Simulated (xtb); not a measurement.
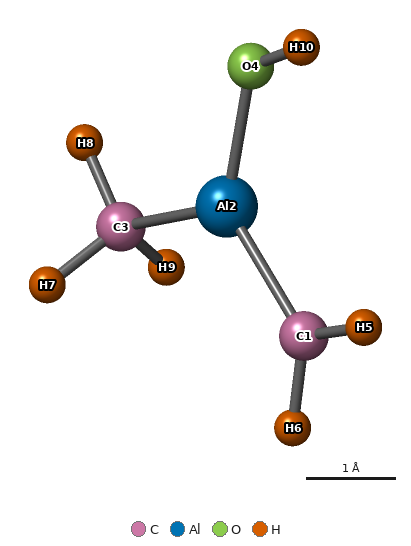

Fig. 1: The structure as given in the input (ball-and-stick view, seen at a tilt; atoms are numbered from 1 in the order of the input). Sticks mark near contacts. Bond lengths as drawn: Al–C 1.93 to 1.94 Å, Al–O 1.70 Å, C–H 1.09 Å and H–O 0.96 Å.

# Polarizability calculation, with input and output: C2H6AlO

- system: C2H6AlO, multiplicity 2
- method: PTB (xtb 6.7.1 later snapshot)

The geometry comes from this level: PBE0-D4/def2-TZVP.

## Input (geom.xyz)
```
10
C2H6AlO
C     -1.161000     1.461300    -0.103700
Al     0.239900     0.146200    -0.262300
C      0.275000    -1.502600     0.764000
O      1.525500     0.414700    -1.346400
H     -1.207100     2.394800    -0.663300
H     -2.013100     1.356400     0.567300
H     -0.629800    -2.095700     0.597500
H      1.136100    -2.121900     0.503400
H      0.320800    -1.299700     1.838900
H      1.596800     1.195200    -1.892400
```

Run on 1 thread of Arm Neoverse V2, 24 GiB of memory available, shared host.

Launch command:
```bash
xtb --ptb -u 1 --alpha -- geom.xyz | tee run.log
```

## What the program printed
```
* xtb version 6.7.1
   ID    Z sym.   atoms
    1    6 C      1, 3
    2   13 Al     2
    3    8 O      4
    4    1 H      5-10

           -------------------------------------------------
          |                Calculation Setup                |
           -------------------------------------------------

          program call               : xtb --ptb -u 1 --alpha -- geom.xyz
          coordinate file            : geom.xyz
          omp threads                :                     1

           -------------------------------------------------
          |                      P T B                      |
           -------------------------------------------------

                              @@@ @

          ...................................................
          :                      SETUP                      :
          :.................................................:
          :  # atomic orbitals                  82          :
          :  # shells                           38          :
          :  # electrons                        23          :
          :  # open shells                       1          :
          :  max. iterations                     2          :
          :  Hamiltonian                       PTB          :
          :  PC potential                    false          :
          :  electronic temp.          300.0000000     K    :
          :  -> integral cutoff          0.2500000E+02      :
          :  verbosity level                     2          :
          ...................................................

          --- Calculation progress: ---
              1st iteration...
              2nd iteration...
          --- Two-step SCF done. ---

           -------------------------------------------------
          |                Property Printout                |
           -------------------------------------------------

    * Orbital Energies and Occupations

         #    Occupation            Energy/Eh            Energy/eV
      -------------------------------------------------------------
         1        2.0000           -1.0515851             -28.6151
         2        2.0000           -0.8079415             -21.9852
         3        2.0000           -0.7724955             -21.0207
         4        2.0000           -0.6205302             -16.8855
         5        2.0000           -0.5204230             -14.1614
         6        2.0000           -0.4980021             -13.5513
         7        2.0000           -0.4869529             -13.2507
         8        2.0000           -0.4852218             -13.2036
         9        2.0000           -0.4479653             -12.1898
        10        2.0000           -0.4335229             -11.7968
        11        2.0000           -0.4061118             -11.0509
        12        1.0000           -0.1897086              -5.1622 (HOMO)
        13                          0.1136464               3.0925 (LUMO)
        14                          0.1815668               4.9407
        15                          0.1969446               5.3591
        16                          0.2503972               6.8137
        17                          0.2764618               7.5229
        18                          0.3213806               8.7452
        19                          0.3319077               9.0317
        20                          0.3340690               9.0905
        21                          0.4170169              11.3476
        22                          0.4599443              12.5157
        23                          0.4663922              12.6912
       ...                                ...                  ...
        82                        109.8051943            2987.9514
      -------------------------------------------------------------
                  HL-Gap            0.3033550 Eh            8.2547 eV
             Fermi-level            0.0000000 Eh            0.0000 eV

    * Atomic partial charges (q)     Shell populations (p)
    ------------------------------------------------------------------------------------
      #  sym   q                     1          2          3          4          5
    ------------------------------------------------------------------------------------
      1  C    -0.12365               0.65422    0.34386    2.03032    1.01239    0.08287
      2  Al    0.59865               0.51188    0.13489    1.00170    0.22831    0.52457
      3  C    -0.32554               0.55958    0.29909    2.21383    1.11416    0.13889
      4  O    -0.29020               1.04515    0.37089    3.47417    1.37223    0.02776
      5  H    -0.00213               0.67376    0.13934    0.18902
      6  H    -0.00022               0.67324    0.13834    0.18865
      7  H     0.03663               0.67159    0.13055    0.16124
      8  H     0.03674               0.67268    0.13093    0.15965
      9  H     0.03688               0.67136    0.13046    0.16130
     10  H     0.03286               0.56180    0.08395    0.32139
    ------------------------------------------------------------------------------------
      total:   0.00000

Wiberg/Mayer (AO) data.
largest (>0.10) Wiberg bond orders for each atom

 ---------------------------------------------------------------------------
     #   Z sym  total        # sym  WBO       # sym  WBO       # sym  WBO
 ---------------------------------------------------------------------------
     1   6      3.106 --     6      1.037     5      1.036     2      0.957
     2  13      2.978 --     4      1.070     1      0.957     3      0.896
     3   6      3.962 --     7      0.995     9      0.995     8      0.994
                             2      0.896
     4   8      2.202 --     2      1.070    10      1.059
     5   1      1.074 --     1      1.036
     6   1      1.075 --     1      1.037
     7   1      1.035 --     3      0.995
     8   1      1.027 --     3      0.994
     9   1      1.035 --     3      0.995
    10   1      1.100 --     4      1.059
 ---------------------------------------------------------------------------

Topologies differ in total number of bonds
Writing topology from bond orders to xtbtopo.mol

 --------------------------------------
    Molecular dipole moment (a.u.)
    X        Y        Z
 --------------------------------------
   -0.5881   0.5368   0.0781
 --------------------------------------
    Total dipole moment (a.u. / Debye):
    0.8001   2.0337

 --------------------------------------
    Molecular quadrupole tensor: (a.u.)
         X         Y         Z
    X   -2.9632
    Y    2.3109    1.8121
    Z    2.6488   -4.2528    1.1511

 --------------------------------------
    Numerical polarizability tensor: (a.u.)
         X         Y         Z
    X   49.2793   -7.1325   -4.8065
    Y   -7.1325   50.5963   -4.1786
    Z   -4.8065   -4.1786   42.2051
 --------------------------------------
    Total isotropic dipole polarizability (a.u. / Å³):
   47.3603   7.0181

------------------------------------------------------------------------
------------------------------------------------------------------------
 total:
 *  cpu-time:     0 d,  0 h,  0 min,  0.024 sec
 * ratio c/w:     1.000 speedup
 SCF:
 *  cpu-time:     0 d,  0 h,  0 min,  0.023 sec
 * ratio c/w:     1.000 speedup
```

## Standard error
```
normal termination of xtb
```

## Summary

| quantity | value |
| --- | --- |
| outcome | converged |
| electrons treated | 23 |
| dipole moment | 2.03 D |
| peak memory | 0.073 GiB |

Further notes kept with the run: no spin polarisation: high-spin states lie too high.
